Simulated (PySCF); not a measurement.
# CH8AsGaS: NMR shifts at several levels of theory, part 2 of 2

PySCF 2.14.0. Atoms count from 0.

## 9. NMR shieldings: PBE0/pcSseg-0

The job: settings as JSON, then the geometry in Å.

```
{"job": {"kind": "nmr", "xc": "PBE0", "basis": "pcSseg-0", "pop": true}, "charge": 0, "multiplicity": 1}
C     -2.087847     0.624742     0.654983
S     -1.449953    -0.560450    -0.576861
Ga     0.278082    -1.503049     0.499114
As     1.895894     0.421550    -0.472947
H     -3.145898     0.401431     0.852296
H     -1.536342     0.564158     1.603702
H     -2.014084     1.648613     0.261440
H      0.915163    -2.730674    -0.235009
H      0.360594    -1.182881     2.034127
H      1.364863     1.809599    -0.197371
H      1.791574     0.484590    -1.978137
H      3.373799     0.766871    -0.369234
```

With the program's defaults for keys left out, this is: GIAO PBE0/pcSseg-0 NMR shielding, non-relativistic, gas phase.

Standard output:

```text
coarse grid: 46024 points
cycle   1  E = -4595.7449450089  dE = -2.239e+00  |g| = 2.904e-01  |ddm| = 3.283e+00
cycle   2  E = -4595.7429798276  dE =  1.965e-03  |g| = 2.792e-01  |ddm| = 1.205e+00
cycle   3  E = -4595.7689410827  dE = -2.596e-02  |g| = 4.991e-02  |ddm| = 6.948e-01
cycle   4  E = -4595.7697806035  dE = -8.395e-04  |g| = 8.139e-03  |ddm| = 9.939e-02
cycle   5  E = -4595.7697952715  dE = -1.467e-05  |g| = 3.724e-03  |ddm| = 1.369e-02
cycle   6  E = -4595.7697990401  dE = -3.769e-06  |g| = 5.888e-04  |ddm| = 5.056e-03
final grid: 92296 points
cycle   7  E = -4595.7697639603  dE = -2.413e-08  |g| = 5.866e-04  |ddm| = 1.838e-03
cycle   8  E = -4595.7697639303  dE =  3.004e-08  |g| = 6.829e-04  |ddm| = 1.604e-03
cycle   9  E = -4595.7697640594  dE = -1.291e-07  |g| = 4.660e-05  |ddm| = 7.980e-04
cycle  10  E = -4595.7697640601  dE = -6.421e-10  |g| = 7.165e-06  |ddm| = 8.170e-05
converged SCF energy = -4595.7697640601

GIAO shielding tensors (ppm)
atom      isotropic    diamagn.    paramagn.     s11        s22        s33       span
  0 C      173.801     254.068     -80.267    153.001    168.901    199.500     46.499
  1 S      737.789    1056.464    -318.675    699.781    718.740    794.847     95.065
  2 Ga    1647.363    2629.722    -982.359   1558.759   1651.896   1731.435    172.677
  3 As    1965.301    2871.648    -906.347   1920.859   1974.524   2000.520     79.661
  4 H       30.726      30.412       0.314     24.690     27.626     39.863     15.173
  5 H       31.412      29.878       1.534     25.545     31.138     37.554     12.009
  6 H       30.994      30.217       0.777     25.612     28.210     39.160     13.548
  7 H       27.038      28.615      -1.577     19.903     23.033     38.178     18.274
  8 H       27.195      28.560      -1.366     20.734     23.704     37.147     16.413
  9 H       29.650      29.209       0.441     22.471     25.550     40.930     18.459
 10 H       29.519      29.042       0.477     22.397     24.736     41.423     19.027
 11 H       29.023      28.407       0.616     21.785     22.232     43.052     21.267
```

Wall time 6.4 s (1 thread of Arm Neoverse V2, shared host); peak memory 0.71 GiB.

This run: δ C0 19.7, S1 -222, Ga2 267, As3 23, H7 5.72, H9 3.43 ppm (means over like atoms).

## 10. Shielding tensors: PBE0/pcSseg-2

Settings changed since step 9:

```diff
@@ -1,2 +1,2 @@
-{"job": {"kind": "nmr", "xc": "PBE0", "basis": "pcSseg-0", "pop": true}, "charge": 0, "multiplicity": 1}
+{"job": {"kind": "nmr", "xc": "PBE0", "basis": "pcSseg-2", "pop": true}, "charge": 0, "multiplicity": 1}
 C     -2.087847     0.624742     0.654983
```

With the program's defaults for keys left out, this is: GIAO PBE0/pcSseg-2 NMR shielding, non-relativistic, gas phase.

Standard output:

```text
coarse grid: 46024 points
cycle   1  E = -4601.1421000942  dE = -1.421e+00  |g| = 1.419e+00  |ddm| = 2.404e+00
cycle   2  E = -4601.0466789941  dE =  9.542e-02  |g| = 1.691e+00  |ddm| = 9.710e-01
cycle   3  E = -4601.2406882017  dE = -1.940e-01  |g| = 2.238e-01  |ddm| = 6.616e-01
cycle   4  E = -4601.2451770389  dE = -4.489e-03  |g| = 7.297e-02  |ddm| = 1.335e-01
cycle   5  E = -4601.2456351790  dE = -4.581e-04  |g| = 7.874e-03  |ddm| = 3.273e-02
cycle   6  E = -4601.2456418307  dE = -6.652e-06  |g| = 2.681e-03  |ddm| = 6.615e-03
final grid: 92296 points
cycle   7  E = -4601.2456022615  dE =  6.141e-07  |g| = 3.325e-03  |ddm| = 5.829e-03
cycle   8  E = -4601.2456007052  dE =  1.556e-06  |g| = 4.458e-03  |ddm| = 6.800e-03
cycle   9  E = -4601.2456049022  dE = -4.197e-06  |g| = 4.462e-04  |ddm| = 3.754e-03
cycle  10  E = -4601.2456049226  dE = -2.041e-08  |g| = 7.667e-05  |ddm| = 1.982e-04
cycle  11  E = -4601.2456049232  dE = -6.257e-10  |g| = 6.178e-06  |ddm| = 3.899e-05
converged SCF energy = -4601.2456049232

GIAO shielding tensors (ppm)
atom      isotropic    diamagn.    paramagn.     s11        s22        s33       span
  0 C      165.836     242.005     -76.169    145.973    159.918    191.618     45.645
  1 S      661.282    1057.379    -396.097    600.902    623.432    759.512    158.610
  2 Ga    1443.657    2639.495   -1195.838   1344.859   1445.440   1540.672    195.814
  3 As    1785.907    2876.620   -1090.712   1752.346   1782.454   1822.921     70.575
  4 H       28.876      27.937       0.939     22.757     26.084     37.787     15.030
  5 H       29.185      30.304      -1.119     23.510     28.995     35.050     11.539
  6 H       29.007      29.971      -0.964     23.305     26.730     36.987     13.682
  7 H       26.199      28.669      -2.470     19.614     21.751     37.232     17.618
  8 H       26.261      29.169      -2.908     20.406     22.180     36.199     15.792
  9 H       27.959      29.598      -1.639     21.123     23.887     38.868     17.744
 10 H       27.946      28.862      -0.915     21.228     23.244     39.367     18.139
 11 H       27.313      27.656      -0.343     20.164     20.542     41.234     21.070
```

Wall time 48 s (1 thread of Arm Neoverse V2, shared host); peak memory 1.4 GiB.

Key values: δ C0 18.3, S1 -158, Ga2 274, As3 129, H7 5.01, H9 3.51 ppm (means over like atoms).

## 11. Side by side: NMR shifts

Shifts (ppm), means over like atoms, with basis size and wall time:

| run | C0 | H7 | H9 | H4 | S1 | Ga2 | As3 | functions | time |
| --- | --- | --- | --- | --- | --- | --- | --- | --- | --- |
| PBE0/6-31G* | 17.3 | 5.41 | 3.49 | 2.03 | -164 | 258 | 104 | 112 | 10 s |
| PBE0/def2-SVP | 16.9 | 5.10 | 3.42 | 1.88 | -154 | 251 | 80 | 136 | 11 s |
| PBE0/def2-TZVP | 17.5 | 5.22 | 3.63 | 2.13 | -165 | 262 | 116 | 212 | 24 s |
| PBE0/cc-pVDZ | 18.1 | 5.13 | 3.37 | 1.99 | -161 | 245 | 90 | 126 | 13 s |
| PBE0/cc-pVTZ | 17.9 | 5.09 | 3.53 | 2.18 | -160 | 257 | 116 | 262 | 36 s |
| PBE0/aug-cc-pVDZ | 18.3 | 5.28 | 3.65 | 2.23 | -147 | 237 | 88 | 194 | 22 s |
| PBE0/pcSseg-0 | 19.7 | 5.72 | 3.43 | 1.79 | -222 | 267 | 23 | 88 | 6.4 s |
| PBE0/pcSseg-2 | 18.3 | 5.01 | 3.51 | 2.22 | -158 | 274 | 129 | 317 | 48 s |

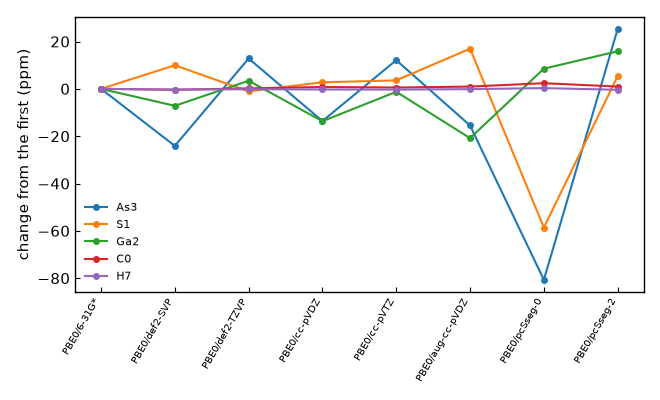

How five of the tabulated atoms move from run to run.

## 12. Results

The summary covers parts 1 to 2.

| quantity | value |
| --- | --- |
| point group | C1 |
| rotational constants (main isotopes) | 2.65, 1.10, 0.87 GHz |
| 13C shifts against TMS (PBE0/6-31G*) | 17.3 ppm |
| 1H shifts against TMS (PBE0/6-31G*, means over atoms taken as alike) | 5.41, 3.49, 2.03 ppm |
| 33S shifts against CS2 (PBE0/6-31G*) | -164 ppm |
| 71Ga shifts against GaH4- (PBE0/6-31G*) | 258 ppm |
| 75As shifts against AsH3 (PBE0/6-31G*) | 104 ppm |
| range of the shift of As3 | 23 to 129 ppm |

What this shows: Single values in the summary come from the first run of each kind that ended normally (PBE0/6-31G*), which need not be the best level. Relaxing lowered the energy by 0.364 eV in 14 steps; the close pair that moved most is Ga2–As3, from 2.901 to 2.696 Å. No frequency check was run at this level, so the end point may be a saddle. At PBE0/6-31G*: Shielding is most anisotropic at Ga2 (span 214 ppm, paramagnetic term -1020 ppm). Across the 8 runs the shift of As3 moves most, between 23 (PBE0/pcSseg-0) and 129 ppm (PBE0/pcSseg-2). Spin-orbit coupling is left out, which matters for shieldings and couplings at and beside the heavy atoms.
